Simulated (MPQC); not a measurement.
**Two attempts at [H5N2]+ (SMILES N[NH3+])**

Aim: the energy of [H5N2]+ at USVWN1/pc-1.

Program for the calculation: MPQC 2.3.1.

## Step 1: The system as given

The species is [H5N2]+ (7 atoms), typed as a singlet with charge +1. As SMILES, `N[NH3+]`. The shape is that of a GFN2-xTB optimisation.

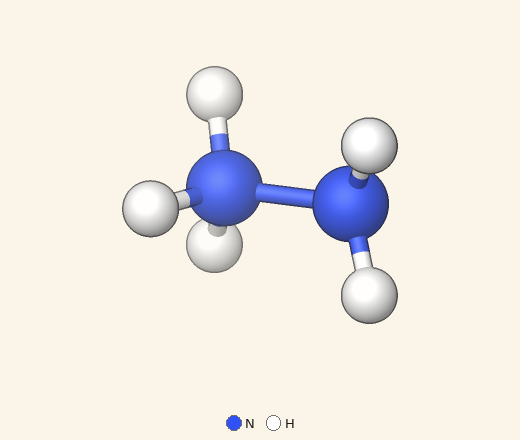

Viewed from a chosen angle; nitrogen blue, hydrogen white.

## Step 2: The input as first written

The input, input.in:

```
% H5N2
molecule<Molecule>: (
    symmetry = c1
    unit = bohr
    { atoms geometry } = {
        N  [ -0.82805909  -1.42014808   0.07116709 ]
        N  [ 0.23083005   1.05771751  -0.06855926 ]
        H  [ -0.41481378  -2.29647078   1.72881595 ]
        H  [ -0.28797536  -2.52671501  -1.40213899 ]
        H  [ -0.38913240   1.88694823  -1.73076236 ]
        H  [ -0.50606866   2.11517045   1.40588065 ]
        H  [ 2.19520035   1.18349768  -0.00442196 ]
    }
)
basis<GaussianBasisSet>: (
    name = "pc-1"
    molecule = $:molecule
)
mpqc: (
    checkpoint = no
    savestate = no
    restart = no
    do_energy = yes
    do_gradient = no
    optimize = no
    mole<UKS>: (
        molecule = $:molecule
        basis = $:basis
        total_charge = 1
        multiplicity = 1
        memory = 1000000000
        print_evals = yes
        print_npa = yes
        maxiter = 1
        functional<StdDenFunctional>: ( name = "SVWN1" )
        integrator<RadialAngularIntegrator>: ( grid = coarse )
        guess_wavefunction<UHF>: (
            molecule = $:molecule
            total_charge = 1
            multiplicity = 1
            memory = 1000000000
            value_accuracy = 1e-3
            basis<GaussianBasisSet>: (
                name = "STO-2G"
                molecule = $:molecule
            )
        )
    )
)
```

The run is started by

```sh
mpqc input.in > input.out
```

Output:

```text
MPQC: Massively Parallel Quantum Chemistry
                                   Version 2.3.1

  Using IntegralV3 by default for molecular integrals evaluation

      USCF::init: total charge = 1

      alpha = [ 9 ]
      beta  = [ 9 ]

  USCF::init: total charge = 1

  alpha = [ 9 ]
  beta  = [ 9 ]

  Molecular formula H5N2

  MPQC options:
    matrixkit     = <ReplSCMatrixKit>
    restart       = no
    checkpoint    = no
    savestate     = no
    do_energy     = yes
    do_gradient   = no
    optimize      = no
    write_pdb     = no
    print_mole    = yes
    print_timings = yes

  SCF::compute: energy accuracy = 1.0000000e-06

  nuclear repulsion energy =   47.7391143207

  Projecting guess wavefunction into the present basis set

      SCF::compute: energy accuracy = 1.0000000e-03

      nuclear repulsion energy =   47.7391143207

      Starting from core Hamiltonian guess

      Using symmetric orthogonalization.
      n(basis):            15
      Maximum orthogonalization residual = 2.31576
      Minimum orthogonalization residual = 0.250757
      Beginning iterations.  Basis is STO-2G.
      iter     1 energy = -106.5766063682 delta = 4.22294e-01
      iter     2 energy = -106.9044227977 delta = 9.10370e-02
      iter     3 energy = -106.9432594845 delta = 3.89968e-02
      iter     4 energy = -106.9482091683 delta = 1.82999e-02
      iter     5 energy = -106.9485847838 delta = 5.10137e-03
      iter     6 energy = -106.9486544573 delta = 2.40190e-03

      <S^2>exact = 0.000000
      <S^2>      = -0.000000

      total scf energy = -106.9486544573

      Projecting the guess density.

        The number of electrons in the guess density = 9
        Using symmetric orthogonalization.
        n(basis):            53
        Maximum orthogonalization residual = 5.24726
        Minimum orthogonalization residual = 0.0138271
        The number of electrons in the projected density = 8.94273

      Projecting the guess density.

        The number of electrons in the guess density = 9
        The number of electrons in the projected density = 8.94273

  Beginning iterations.  Basis is pc-1.
  Integrated electron density error = 0.000206738553
  iter     1 energy = -111.0663642052 delta = 1.05828e-01

  <S^2>exact = 0.000000
  <S^2>      = -0.000000

  total scf energy = -111.0663642052
ERROR: SC EXCEPTION RAISED:
terminate called after throwing an instance of 'sc::ToleranceExceeded'
```

It took 1.2 s on 1 thread of Intel Xeon at 2.50GHz (Skylake/Cascade Lake), shared host; peak memory 0.2 GiB.

## Step 3: Diagnosis

The run stopped without converging.

The telling line is `ERROR: SC EXCEPTION RAISED`. The cause is that the iteration cap is too low for convergence. To mend it: raise the SCF iteration cap from 1.

## Step 4: The mended input

The input, run.in:

```
% H5N2
molecule<Molecule>: (
   symmetry = c1
   unit = bohr
   { atoms geometry } = {
      N  [ -0.82805909    -1.42014808     0.07116709 ]
      N  [ 0.23083005     1.05771751    -0.06855926 ]
      H  [ -0.41481378    -2.29647078     1.72881595 ]
      H  [ -0.28797536    -2.52671501    -1.40213899 ]
      H  [ -0.38913240     1.88694823    -1.73076236 ]
      H  [ -0.50606866     2.11517045     1.40588065 ]
      H  [ 2.19520035     1.18349768    -0.00442196 ]
   }
)
basis<GaussianBasisSet>: (
   name = "pc-1"
   molecule = $:molecule
)
mpqc: (
   checkpoint = no
   savestate = no
   restart = no
   do_energy = yes
   do_gradient = no
   optimize = no
   mole<UKS>: (
      molecule = $:molecule
      basis = $:basis
      total_charge = 1
      multiplicity = 1
      memory = 1000000000
      print_evals = yes
      print_npa = yes
      maxiter = 80
      functional<StdDenFunctional>: ( name = "SVWN1" )
      integrator<RadialAngularIntegrator>: ( grid = coarse )
      guess_wavefunction<UHF>: (
         molecule = $:molecule
         total_charge = 1
         multiplicity = 1
         memory = 1000000000
         value_accuracy = 1e-3
         basis<GaussianBasisSet>: (
            name = "STO-2G"
            molecule = $:molecule
         )
      )
   )
)
```

The run is started by

```sh
mpqc run.in > run.out
```

Output, cut to the lines that bear on the results:

```text
MPQC: Massively Parallel Quantum Chemistry
[...]
      USCF::init: total charge = 1
[...]
      iter     1 energy = -106.5766063682 delta = 4.22294e-01
[...]
  Integrated electron density error = 0.000285328542
[... 2 lines left out ...]
[...]
  Integrated electron density error = -0.000018103706
[... 1 line left out ...]
[...]
  Integrated electron density error = -0.000017906188
[... 1 line left out ...]
  Integrated electron density error = -0.000017906449
  iter     9 energy = -111.2559266548 delta = 1.03333e-05
  Integrated electron density error = -0.000017904969
[... 1 line left out ...]
  Integrated electron density error = -0.000017904652
[... 6 lines left out ...]
Value of the MolecularEnergy: -111.2559263077
[...]
        nbasis = 53
[...]
      nalpha = 9
      nbeta = 9
[...]
```

Wall time 11 s (1 thread of Intel Xeon at 2.50GHz (Skylake/Cascade Lake), shared host); peak memory 0.15 GiB.

## Step 5: Results

At USVWN1/pc-1:

| quantity | value |
| --- | --- |
| total energy | -111.25593 Eh |
